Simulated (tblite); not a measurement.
**Run report: C₆H₈BrFSi, geometry relaxation (part 2 of 4)**

The same run, continued: C₆H₈BrFSi; GFN2-xTB geometry optimisation, gas phase (tblite 0.8.0). It belongs to a series of runs on one base structure; here: constitutional isomer.

Geometry of the input (Å):
```
C  2.7860  0.2965  -0.8956
C  1.6971  0.2254  -0.1084
C  0.2976  0.0412  -0.6030
C  -0.6466  1.1897  -0.2099
Br -0.2679  2.8782  -0.8592
C  -1.7311  0.9232  0.5573
C  -1.9906  -0.4962  0.9854
Si -0.6025  -1.5251  0.1879
F  0.3207  -2.1726  1.3279
H  2.6932  0.2430  -1.9715
H  3.7668  0.4286  -0.4747
H  1.8428  0.2890  0.9812
H  0.2529  -0.0962  -1.6835
H  -2.4171  1.7029  0.8534
H  -1.9570  -0.5742  2.0811
H  -2.9742  -0.8278  0.6448
H  -1.0770  -2.5137  -0.8232
```

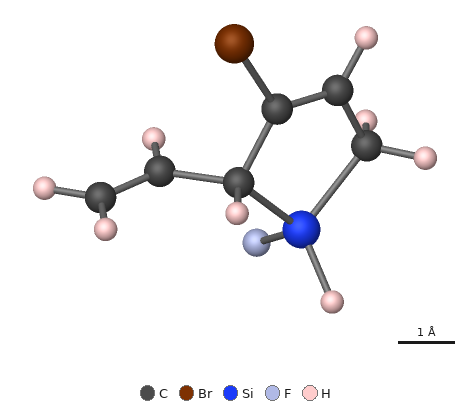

The geometry at step 28 of the log (ball-and-stick view, seen at a tilt).

## Trajectory as extended XYZ, continued
```
17
Properties=species:S:1:pos:R:3:forces:R:3 step=17 energy=-747.68589
C     2.7293    0.2987   -0.8815   -0.0320  -0.0100   0.0000
C     1.6648    0.2252   -0.1032    0.0150   0.0180  -0.0110
C     0.2696    0.0174   -0.6079    0.0370  -0.0460  -0.0160
C    -0.6423    1.1402   -0.2038    0.0160  -0.0180   0.0180
Br   -0.2000    2.8818   -0.8399    0.0200   0.0420  -0.0050
C    -1.7090    0.9208    0.5478   -0.0020  -0.0050   0.0070
C    -1.9804   -0.4884    0.9852   -0.0130  -0.0340  -0.0120
Si   -0.6052   -1.5123    0.1561    0.0180  -0.0080   0.0100
F     0.3257   -2.2266    1.2672   -0.0010   0.0260  -0.0020
H     2.6517    0.2180   -1.9534    0.0070  -0.0130  -0.0220
H     3.7207    0.4431   -0.4871   -0.0350   0.0060   0.0190
H     1.7643    0.3193    0.9695   -0.0300   0.0120   0.0210
H     0.3080   -0.0240   -1.7010   -0.0050  -0.0140  -0.0110
H    -2.3842    1.7072    0.8452   -0.0070   0.0190   0.0250
H    -1.9684   -0.5519    2.0756    0.0430   0.0020  -0.0080
H    -2.9863   -0.7781    0.6809   -0.0260  -0.0010  -0.0190
H    -0.9655   -2.5782   -0.7598   -0.0040   0.0230   0.0070
17
Properties=species:S:1:pos:R:3:forces:R:3 step=19 energy=-747.68670
C     2.7260    0.2986   -0.8817   -0.0120  -0.0100   0.0140
C     1.6632    0.2259   -0.1011    0.0060   0.0100  -0.0320
C     0.2698    0.0160   -0.6088    0.0050  -0.0180  -0.0060
C    -0.6404    1.1398   -0.2031   -0.0030   0.0100  -0.0020
Br   -0.1952    2.8837   -0.8380    0.0130   0.0080   0.0080
C    -1.7085    0.9214    0.5471    0.0120  -0.0030   0.0020
C    -1.9811   -0.4880    0.9827    0.0090  -0.0470  -0.0110
Si   -0.6048   -1.5117    0.1541   -0.0050  -0.0260   0.0220
F     0.3265   -2.2246    1.2650    0.0060   0.0210   0.0140
H     2.6504    0.2146   -1.9544   -0.0030  -0.0090   0.0160
H     3.7159    0.4452   -0.4856   -0.0090   0.0090   0.0120
H     1.7590    0.3223    0.9730   -0.0180   0.0090  -0.0340
H     0.3051   -0.0282   -1.7019    0.0160   0.0040  -0.0040
H    -2.3817    1.7080    0.8488   -0.0050   0.0210   0.0150
H    -1.9616   -0.5517    2.0731    0.0140  -0.0040  -0.0110
H    -2.9873   -0.7782    0.6793   -0.0140   0.0070   0.0010
H    -0.9622   -2.5809   -0.7583   -0.0100   0.0190  -0.0040
17
Properties=species:S:1:pos:R:3:forces:R:3 step=20 energy=-747.68691
C     2.7250    0.2983   -0.8816    0.0050  -0.0060   0.0070
C     1.6625    0.2263   -0.1011   -0.0100   0.0000  -0.0220
C     0.2700    0.0150   -0.6092   -0.0160   0.0030  -0.0040
C    -0.6398    1.1397   -0.2029   -0.0070   0.0090  -0.0070
Br   -0.1934    2.8847   -0.8373    0.0090  -0.0090   0.0140
C    -1.7083    0.9215    0.5471    0.0090  -0.0030   0.0020
C    -1.9811   -0.4889    0.9817    0.0050  -0.0170  -0.0080
Si   -0.6048   -1.5122    0.1539   -0.0060  -0.0180   0.0130
F     0.3270   -2.2236    1.2647    0.0130   0.0140   0.0240
H     2.6499    0.2133   -1.9542   -0.0040  -0.0090   0.0180
H     3.7143    0.4460   -0.4849    0.0020   0.0100   0.0110
H     1.7570    0.3235    0.9732   -0.0130   0.0110  -0.0380
H     0.3046   -0.0293   -1.7023    0.0190   0.0050  -0.0040
H    -2.3811    1.7087    0.8502    0.0080   0.0030   0.0080
H    -1.9593   -0.5517    2.0721    0.0040  -0.0090  -0.0110
H    -2.9880   -0.7780    0.6789   -0.0060   0.0060   0.0070
H    -0.9614   -2.5814   -0.7580   -0.0130   0.0100  -0.0110
17
Properties=species:S:1:pos:R:3:forces:R:3 step=22 energy=-747.68730
C     2.7237    0.2976   -0.8809    0.0220   0.0020  -0.0070
C     1.6606    0.2270   -0.1023   -0.0270  -0.0110   0.0030
C     0.2690    0.0137   -0.6103   -0.0290   0.0180  -0.0090
C    -0.6394    1.1400   -0.2033   -0.0080  -0.0090  -0.0110
Br   -0.1898    2.8856   -0.8352    0.0050  -0.0200   0.0180
C    -1.7074    0.9215    0.5472   -0.0040  -0.0030   0.0030
C    -1.9810   -0.4908    0.9796   -0.0060   0.0380   0.0030
Si   -0.6049   -1.5139    0.1542    0.0070   0.0070  -0.0100
F     0.3286   -2.2212    1.2657    0.0140   0.0080   0.0280
H     2.6487    0.2106   -1.9530    0.0040  -0.0110   0.0020
H     3.7118    0.4480   -0.4830    0.0120   0.0080   0.0100
H     1.7528    0.3262    0.9713   -0.0050   0.0140  -0.0140
H     0.3051   -0.0306   -1.7033    0.0080   0.0040  -0.0080
H    -2.3793    1.7098    0.8529    0.0240  -0.0250   0.0000
H    -1.9553   -0.5523    2.0698   -0.0090  -0.0160  -0.0020
H    -2.9894   -0.7773    0.6787    0.0060   0.0020   0.0120
H    -0.9608   -2.5818   -0.7581   -0.0150  -0.0060  -0.0170
17
Properties=species:S:1:pos:R:3:forces:R:3 step=23 energy=-747.68752
C     2.7231    0.2971   -0.8804    0.0170   0.0050  -0.0080
C     1.6589    0.2271   -0.1034   -0.0200  -0.0090   0.0110
C     0.2678    0.0133   -0.6113   -0.0180   0.0110  -0.0140
C    -0.6394    1.1401   -0.2038   -0.0080  -0.0190  -0.0130
Br   -0.1873    2.8855   -0.8332    0.0040  -0.0150   0.0160
C    -1.7068    0.9214    0.5474   -0.0080  -0.0030   0.0020
C    -1.9810   -0.4913    0.9783   -0.0060   0.0440   0.0090
Si   -0.6048   -1.5149    0.1544    0.0130   0.0160  -0.0180
F     0.3299   -2.2193    1.2671    0.0050   0.0100   0.0180
H     2.6482    0.2085   -1.9522    0.0120  -0.0120  -0.0070
H     3.7104    0.4496   -0.4815    0.0110   0.0050   0.0070
H     1.7499    0.3283    0.9696   -0.0010   0.0150   0.0050
H     0.3058   -0.0313   -1.7041   -0.0030   0.0030  -0.0120
H    -2.3775    1.7100    0.8548    0.0210  -0.0250   0.0010
H    -1.9530   -0.5532    2.0683   -0.0170  -0.0160   0.0060
H    -2.9902   -0.7767    0.6789    0.0110   0.0010   0.0110
H    -0.9609   -2.5821   -0.7587   -0.0120  -0.0090  -0.0140
17
Properties=species:S:1:pos:R:3:forces:R:3 step=25 energy=-747.68784
C     2.7225    0.2965   -0.8799   -0.0040   0.0030   0.0020
C     1.6564    0.2270   -0.1048    0.0090   0.0040   0.0040
C     0.2657    0.0129   -0.6136    0.0140  -0.0110  -0.0160
C    -0.6399    1.1396   -0.2051   -0.0050  -0.0150  -0.0130
Br   -0.1838    2.8846   -0.8297    0.0040  -0.0010   0.0090
C    -1.7061    0.9210    0.5474   -0.0010  -0.0030  -0.0010
C    -1.9811   -0.4907    0.9770    0.0070  -0.0030   0.0130
Si   -0.6042   -1.5157    0.1540    0.0020   0.0080  -0.0140
F     0.3318   -2.2157    1.2699   -0.0150   0.0190  -0.0080
H     2.6483    0.2050   -1.9515    0.0210  -0.0110  -0.0050
H     3.7089    0.4519   -0.4790   -0.0010   0.0000  -0.0010
H     1.7457    0.3321    0.9677    0.0000   0.0130   0.0170
H     0.3064   -0.0322   -1.7060   -0.0150   0.0040  -0.0190
H    -2.3743    1.7092    0.8576   -0.0010   0.0020   0.0080
H    -1.9507   -0.5553    2.0665   -0.0210  -0.0080   0.0170
H    -2.9909   -0.7759    0.6797    0.0100   0.0000   0.0060
H    -0.9617   -2.5825   -0.7601   -0.0030  -0.0020   0.0020
17
Properties=species:S:1:pos:R:3:forces:R:3 step=26 energy=-747.68798
C     2.7223    0.2965   -0.8797   -0.0100   0.0010   0.0060
C     1.6555    0.2270   -0.1052    0.0190   0.0100  -0.0030
C     0.2651    0.0126   -0.6150    0.0220  -0.0150  -0.0130
C    -0.6403    1.1388   -0.2060   -0.0030  -0.0060  -0.0100
Br   -0.1824    2.8841   -0.8280    0.0030   0.0040   0.0050
C    -1.7059    0.9208    0.5474    0.0060  -0.0030   0.0000
C    -1.9810   -0.4903    0.9769    0.0120  -0.0300   0.0120
Si   -0.6039   -1.5156    0.1533   -0.0090   0.0000  -0.0070
F     0.3321   -2.2137    1.2709   -0.0200   0.0210  -0.0170
H     2.6491    0.2033   -1.9514    0.0210  -0.0090   0.0020
H     3.7084    0.4528   -0.4781   -0.0050  -0.0010  -0.0040
H     1.7442    0.3340    0.9674   -0.0020   0.0110   0.0100
H     0.3062   -0.0324   -1.7073   -0.0140   0.0030  -0.0180
H    -2.3730    1.7088    0.8589   -0.0100   0.0140   0.0100
H    -1.9505   -0.5564    2.0664   -0.0180  -0.0020   0.0170
H    -2.9908   -0.7756    0.6803    0.0070  -0.0010   0.0020
H    -0.9623   -2.5827   -0.7607    0.0010   0.0020   0.0090
17
Properties=species:S:1:pos:R:3:forces:R:3 step=28 energy=-747.68832
C     2.7218    0.2963   -0.8790   -0.0040  -0.0040   0.0070
C     1.6538    0.2277   -0.1061    0.0140   0.0160  -0.0140
C     0.2646    0.0110   -0.6193    0.0110  -0.0010  -0.0010
C    -0.6414    1.1364   -0.2091    0.0030   0.0130   0.0060
Br   -0.1782    2.8831   -0.8232   -0.0020   0.0080  -0.0040
C    -1.7050    0.9199    0.5477    0.0150  -0.0050   0.0080
C    -1.9800   -0.4908    0.9774    0.0050  -0.0410   0.0060
Si   -0.6036   -1.5155    0.1511   -0.0250  -0.0080   0.0040
F     0.3320   -2.2073    1.2726   -0.0140   0.0100  -0.0190
H     2.6521    0.1982   -1.9508    0.0150  -0.0060   0.0110
H     3.7068    0.4553   -0.4758   -0.0030  -0.0010  -0.0030
H     1.7398    0.3397    0.9668   -0.0050   0.0050  -0.0130
H     0.3050   -0.0328   -1.7119   -0.0030  -0.0010  -0.0070
H    -2.3698    1.7085    0.8628   -0.0060   0.0140   0.0040
H    -1.9511   -0.5594    2.0669   -0.0040   0.0080   0.0110
H    -2.9902   -0.7749    0.6818   -0.0030  -0.0080  -0.0100
H    -0.9635   -2.5834   -0.7617    0.0050   0.0010   0.0140
17
Properties=species:S:1:pos:R:3:forces:R:3 step=30 energy=-747.68849
C     2.7217    0.2960   -0.8785    0.0100  -0.0040  -0.0010
C     1.6530    0.2288   -0.1070   -0.0070   0.0060  -0.0080
C     0.2645    0.0101   -0.6217   -0.0100   0.0100   0.0020
C    -0.6417    1.1357   -0.2104    0.0050   0.0060   0.0140
Br   -0.1761    2.8831   -0.8209   -0.0070   0.0040  -0.0050
C    -1.7040    0.9192    0.5485    0.0050  -0.0030   0.0120
C    -1.9794   -0.4926    0.9779   -0.0110   0.0060   0.0040
Si   -0.6047   -1.5158    0.1498   -0.0090   0.0040  -0.0020
F     0.3313   -2.2037    1.2724    0.0000  -0.0040  -0.0060
H     2.6544    0.1950   -1.9498    0.0100  -0.0070   0.0010
H     3.7060    0.4567   -0.4747    0.0080   0.0010   0.0040
H     1.7371    0.3431    0.9658   -0.0050   0.0050  -0.0140
H     0.3042   -0.0330   -1.7146    0.0020  -0.0020   0.0040
H    -2.3682    1.7089    0.8651    0.0100  -0.0070  -0.0020
H    -1.9515   -0.5606    2.0677    0.0020   0.0050   0.0030
H    -2.9900   -0.7749    0.6820   -0.0040  -0.0110  -0.0100
H    -0.9636   -2.5841   -0.7615    0.0000  -0.0100   0.0040
17
Properties=species:S:1:pos:R:3:forces:R:3 step=31 energy=-747.68855
C     2.7219    0.2958   -0.8783    0.0120  -0.0020  -0.0050
C     1.6527    0.2294   -0.1076   -0.0110   0.0000  -0.0040
C     0.2644    0.0101   -0.6223   -0.0120   0.0090   0.0020
C    -0.6416    1.1357   -0.2103    0.0040   0.0000   0.0130
Br   -0.1756    2.8834   -0.8204   -0.0090   0.0020  -0.0040
C    -1.7035    0.9189    0.5491   -0.0010   0.0000   0.0100
C    -1.9795   -0.4932    0.9782   -0.0130   0.0220   0.0020
Si   -0.6054   -1.5158    0.1494    0.0020   0.0080  -0.0050
F     0.3310   -2.2027    1.2720    0.0040  -0.0080  -0.0010
H     2.6553    0.1939   -1.9494    0.0090  -0.0070  -0.0050
H     3.7059    0.4571   -0.4743    0.0090   0.0010   0.0070
H     1.7361    0.3442    0.9650   -0.0040   0.0070  -0.0090
H     0.3040   -0.0331   -1.7153    0.0010   0.0000   0.0060
H    -2.3675    1.7089    0.8657    0.0110  -0.0120  -0.0010
H    -1.9515   -0.5607    2.0681    0.0000   0.0010   0.0000
H    -2.9901   -0.7753    0.6817   -0.0030  -0.0090  -0.0070
H    -0.9636   -2.5846   -0.7612   -0.0020  -0.0130   0.0000
17
Properties=species:S:1:pos:R:3:forces:R:3 step=33 energy=-747.68868
C     2.7228    0.2952   -0.8780    0.0050  -0.0010  -0.0050
C     1.6518    0.2306   -0.1094   -0.0020  -0.0080   0.0000
C     0.2635    0.0105   -0.6237   -0.0020   0.0000   0.0010
C    -0.6413    1.1359   -0.2096    0.0000  -0.0040   0.0030
Br   -0.1751    2.8838   -0.8194   -0.0110   0.0000   0.0000
C    -1.7024    0.9183    0.5508   -0.0080   0.0060  -0.0010
C    -1.9803   -0.4937    0.9789   -0.0020   0.0180  -0.0050
Si   -0.6067   -1.5155    0.1483    0.0130   0.0030  -0.0030
F     0.3306   -2.2007    1.2712    0.0070  -0.0110   0.0010
H     2.6583    0.1908   -1.9490    0.0080  -0.0070  -0.0080
H     3.7061    0.4581   -0.4728    0.0020  -0.0010   0.0080
H     1.7338    0.3473    0.9630   -0.0010   0.0100   0.0000
H     0.3034   -0.0334   -1.7166   -0.0050   0.0050   0.0050
H    -2.3655    1.7085    0.8674    0.0010   0.0000   0.0090
H    -1.9518   -0.5611    2.0688   -0.0050  -0.0040  -0.0070
H    -2.9904   -0.7765    0.6808    0.0010   0.0020   0.0020
H    -0.9638   -2.5862   -0.7606   -0.0020  -0.0080   0.0000
17
Properties=species:S:1:pos:R:3:forces:R:3 step=34 energy=-747.68872
C     2.7231    0.2950   -0.8780    0.0010  -0.0020  -0.0030
C     1.6516    0.2308   -0.1100    0.0050  -0.0060  -0.0010
C     0.2632    0.0106   -0.6242    0.0040  -0.0030   0.0020
C    -0.6412    1.1358   -0.2092   -0.0020  -0.0010  -0.0010
Br   -0.1753    2.8839   -0.8190   -0.0110   0.0000   0.0000
C    -1.7021    0.9182    0.5513   -0.0060   0.0070  -0.0040
C    -1.9806   -0.4934    0.9790    0.0050   0.0030  -0.0070
Si   -0.6068   -1.5153    0.1479    0.0100  -0.0030   0.0010
F     0.3306   -2.2001    1.2710    0.0060  -0.0100  -0.0010
H     2.6596    0.1895   -1.9490    0.0080  -0.0070  -0.0050
H     3.7063    0.4584   -0.4721   -0.0030  -0.0020   0.0060
H     1.7330    0.3486    0.9623    0.0000   0.0090   0.0000
H     0.3031   -0.0334   -1.7170   -0.0070   0.0070   0.0020
H    -2.3647    1.7083    0.8681   -0.0050   0.0080   0.0120
H    -1.9520   -0.5614    2.0689   -0.0060  -0.0040  -0.0080
H    -2.9904   -0.7768    0.6805    0.0020   0.0060   0.0030
H    -0.9641   -2.5868   -0.7605   -0.0010  -0.0030   0.0030
17
Properties=species:S:1:pos:R:3:forces:R:3 step=36 energy=-747.68882
C     2.7242    0.2942   -0.8783   -0.0070  -0.0050   0.0030
C     1.6514    0.2310   -0.1115    0.0130   0.0040  -0.0020
C     0.2627    0.0108   -0.6251    0.0090  -0.0020   0.0020
C    -0.6412    1.1357   -0.2085   -0.0050   0.0080  -0.0060
Br   -0.1766    2.8841   -0.8182   -0.0070   0.0020   0.0000
C    -1.7020    0.9185    0.5523    0.0010   0.0030  -0.0060
C    -1.9809   -0.4928    0.9788    0.0130  -0.0260  -0.0070
Si   -0.6066   -1.5150    0.1471   -0.0040  -0.0130   0.0100
F     0.3310   -2.1998    1.2704    0.0030  -0.0070  -0.0060
H     2.6632    0.1862   -1.9494    0.0060  -0.0060   0.0060
H     3.7065    0.4589   -0.4701   -0.0100  -0.0040   0.0000
H     1.7312    0.3523    0.9606    0.0050   0.0060  -0.0020
H     0.3018   -0.0328   -1.7177   -0.0070   0.0070  -0.0050
H    -2.3635    1.7085    0.8708   -0.0100   0.0170   0.0110
H    -1.9531   -0.5623    2.0686   -0.0030  -0.0020  -0.0070
H    -2.9904   -0.7772    0.6801    0.0010   0.0120   0.0000
H    -0.9647   -2.5884   -0.7598    0.0030   0.0080   0.0090
17
Properties=species:S:1:pos:R:3:forces:R:3 step=37 energy=-747.68889
C     2.7250    0.2935   -0.8785   -0.0080  -0.0070   0.0050
C     1.6514    0.2311   -0.1127    0.0090   0.0100  -0.0010
C     0.2625    0.0109   -0.6256    0.0060   0.0020   0.0010
C    -0.6413    1.1358   -0.2081   -0.0060   0.0090  -0.0070
Br   -0.1779    2.8845   -0.8177   -0.0040   0.0030  -0.0010
C    -1.7020    0.9189    0.5529    0.0040  -0.0020  -0.0040
C    -1.9809   -0.4927    0.9784    0.0120  -0.0300  -0.0040
Si   -0.6064   -1.5152    0.1466   -0.0090  -0.0120   0.0120
F     0.3315   -2.1999    1.2698    0.0030  -0.0050  -0.0060
H     2.6661    0.1834   -1.9496    0.0030  -0.0060   0.0100
H     3.7064    0.4592   -0.4685   -0.0100  -0.0050  -0.0040
H     1.7301    0.3553    0.9593    0.0090   0.0030  -0.0010
H     0.3007   -0.0322   -1.7182   -0.0060   0.0050  -0.0070
H    -2.3627    1.7091    0.8731   -0.0070   0.0110   0.0060
H    -1.9540   -0.5631    2.0682    0.0000  -0.0010  -0.0040
H    -2.9904   -0.7771    0.6797    0.0010   0.0120  -0.0050
H    -0.9649   -2.5896   -0.7589    0.0040   0.0110   0.0090
```

Time and hardware: the GFN2-xTB geometry optimisation behind this (17 atoms in its input) took 2.4 s on one thread of Intel Xeon at 2.5 GHz, with a peak memory of 0.18 GiB. The host was shared, so the time is rough.
